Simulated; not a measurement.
# Tl on the Na site in NaCl: how the atoms around it move

Tl on the Na site in NaCl, a crystal with space group Fm3̄m: neutral, in a supercell of 64 atoms. The atoms were relaxed with PBEsol.

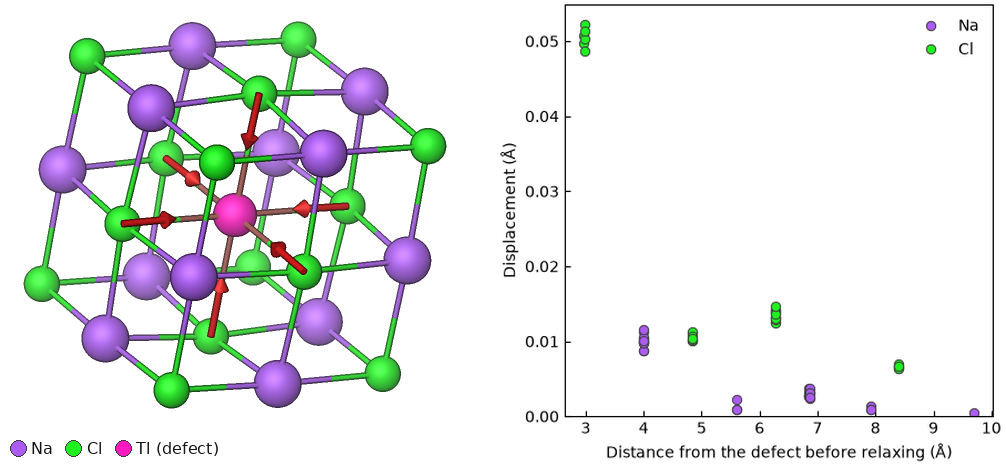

Left: the surroundings of the defect before relaxing, with arrows 29 times as long as the displacements. Right: how far each other atom moves.

The nearest neighbours of the Tl atom are six Cl. Their distance from it shrinks from 2.98 to 2.92 Å on average. The largest displacement of another atom is 0.05 Å; beyond 5.6 Å, half the shortest distance between a defect and its periodic image, no atom moves by more than 0.02 Å.

Run time: 81 s on 4 threads of Arm Neoverse V1, shared host (relaxation of atoms, from a saved state, PBEsol, spin-polarised, Na31TlCl32, 64 atoms, k-mesh 1×1×1, cutoff 420 eV). The earlier runs whose files it reads are not counted.
